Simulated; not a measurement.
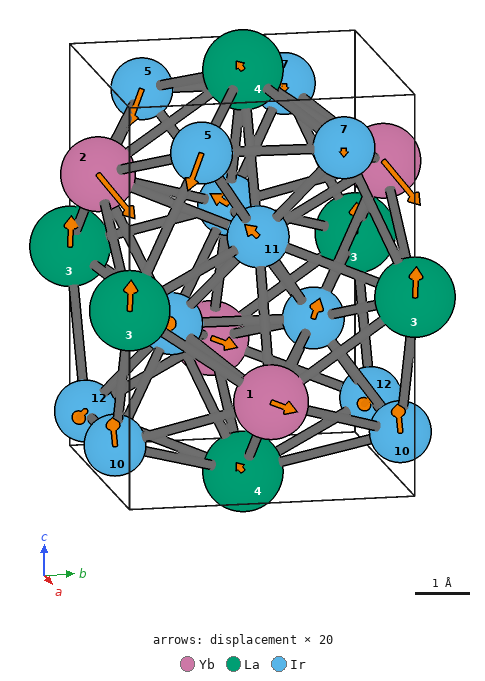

This is a relaxation of solid LaYbIr4 (a generated structure, set up in P1). The starting structure is drawn; orange arrows show the displacements (the part carried along by the change of the cell is left out), magnified 20 times.

Style: ball-and-stick. Shown: the cell of the calculation, slightly off an axis.

Level of theory: DFT PBE, scalar-relativistic, plane waves, PAW.

Input
```yaml
crystal:
  lattice:
    - [0.0, -3.8222465397, 3.8222465397]
    - [0.0, 3.8222465397, 3.8222465397]
    - [-7.6444930793, 0.0, 0.0]
  atoms:
    - { symbol: Yb, position: [-0.0042790617, 0.4972573461, 0.2500904868], spin: 1.0 }
    - { symbol: Yb, position: [0.5002164429, -0.0055176937, 0.7553166715], spin: 1.0 }
    - { symbol: La, position: [-0.0033221103, 0.0015678981, 0.4948828052] }
    - { symbol: La, position: [0.4998656673, 0.5024339831, -0.0018878878] }
    - { symbol: Ir, position: [-0.0040082572, 0.2538076097, 0.8786858021] }
    - { symbol: Ir, position: [0.4968522933, 0.749934229, 0.3715338426] }
    - { symbol: Ir, position: [-0.0019452228, 0.7522735064, 0.8754997209] }
    - { symbol: Ir, position: [0.5034190863, 0.2519107925, 0.3750870076] }
    - { symbol: Ir, position: [0.2499116614, 0.5047714779, 0.6224574325] }
    - { symbol: Ir, position: [0.7448009704, 0.0029226444, 0.1196401202] }
    - { symbol: Ir, position: [0.748060507, 0.503888459, 0.6222324882] }
    - { symbol: Ir, position: [0.2536979842, 0.0020031974, 0.1260999869] }
basis:
  ecutwfc: 420
kpoints:
  mp_grid: { grid: [4, 4, 4] }
hamiltonian:
  xc: pbe
scf:
  occupations: { method: gaussian, width: 0.05 }
  lower_state_search: "off"
output:
  forces: true
  stress: true
  eigenvalues: true
  populations: true
  hubbard: { sites: [{ species: Yb, l: f }] }
magnetization:
  spin_polarized: true
relax:
  adjacent_minimum: "off"
  f_tol: 0.03
  max_steps: 45
  cell: { stress_tol: 0.2 }
checkpoint:
  read: start.run
  write: ck
  compress: false
  write_wavefunctions: false
  write_every: 100000
```

Command:
```bash
dft run input.yaml --threads 8 --pin off --max-ram 14336MiB --backend cpu --events-out ev --progress --plain --runs-dir out
```

Atoms of which element are displaced furthest, and by how much?

Answer. Ytterbium: up to 0.061 Å, against 0.041 Å for iridium.

What did the optimiser do to the structure, and how much energy did it gain?

Answer. Yb2 moves most relative to the cell: 0.061 Å along [−1 3 −3]. By element the largest moves are Yb 0.061 Å, Ir 0.041 Å, La 0.034 Å. The drawn cell changes as follows: a 5.405 → 5.421 Å (+0.3 %), b 5.405 → 5.423 Å (+0.3 %), c 7.644 → 7.641 Å (0.0 %); the volume changes by +0.6 %. Near-neighbour distances that change, for instance: Yb2–Ir10 3.083 → 3.169 Å, Yb2–La4 3.243 → 3.317 Å, La3–Ir5 3.235 → 3.170 Å, Ir10–Ir12 2.655 → 2.718 Å. Over 2 accepted moves (4 points after the start) the energy falls by 4.7 meV per atom. The largest force component goes from 0.34 to 0.00095 eV/Å. The pressure goes from 1.15 to 0.00 GPa. The line search rejected the trial step at point 1 of the run. The SCF was repeated once at an unchanged geometry on a basis and grid sized afresh for the cell, which shifted the energy by less than 0.05 meV per atom at most. The program noted that the starting moments weren't kept. The run took 5.6 min on 8 threads of Arm Neoverse V1, with other jobs on the host, peak memory 2.4 GiB.

Limits of the set-up: 4f states are treated without a Hubbard U.
